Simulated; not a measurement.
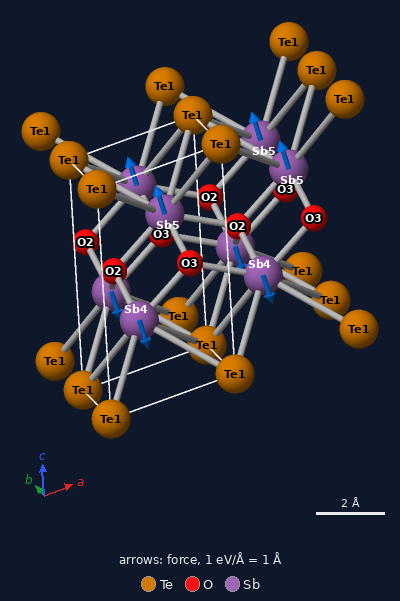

Starting geometry of crystalline Sb2TeO2 (a generated structure, set up in I4/mmm) with the computed forces as blue arrows. A ball-and-stick model of the cell of the calculation, repeated 2 × 2 × 1 with one cell outlined, seen slightly off an axis.

The start is a swapped structure.

All numbers below come from DFT, PAW plane waves, PBE. (plane-wave cutoff 420 eV; k-point mesh 7 × 7 × 7; occupations fermi dirac; smearing width 0.1 eV; no spin polarisation; cell and atoms relaxed; at most 60 steps)

### Is this structure relaxed? If not, where do the atoms go?

It isn't relaxed: the largest force vector, on Sb atoms, is 0.93 eV/Å. The atoms end up moving mostly along the starting forces (cosine between the two patterns 1.00). The largest moves relative to the cell, 0.071 Å, are those of Sb4 and Sb5. Sb5 goes along [−1 −1 2]. O and Te stay in place. The volume changes by −1.7 %, with a = b 3.948 → 3.902 Å (−1.2 %), c 6.849 → 6.872 Å (+0.3 %), α 73.2° → 73.5°, β 73.2° → 73.5°. Near-neighbour distances that change, for instance: Te1–Sb4 3.431 → 3.371 Å, O2–Sb4 2.275 → 2.296 Å. Bond angles that change, for instance: Sb4–O2–Sb4 120.4° → 116.4°. The space group stays I4/mmm (No. 139). Over 5 accepted moves (8 points after the start) the energy falls by 14.4 meV per atom. The largest force component goes from 0.93 to under 0.0001 eV/Å. Pressure: 0.59 GPa at the start and 0.00 GPa at the end. The line search rejected the trial step at point 1 of the run. The SCF was repeated twice at an unchanged geometry on a basis and grid sized afresh for the cell, which shifted the energy by 0.5 meV per atom at most. Cost: 120 s on 2 threads of Arm Neoverse N1 (shared host), peak memory 0.46 GiB.
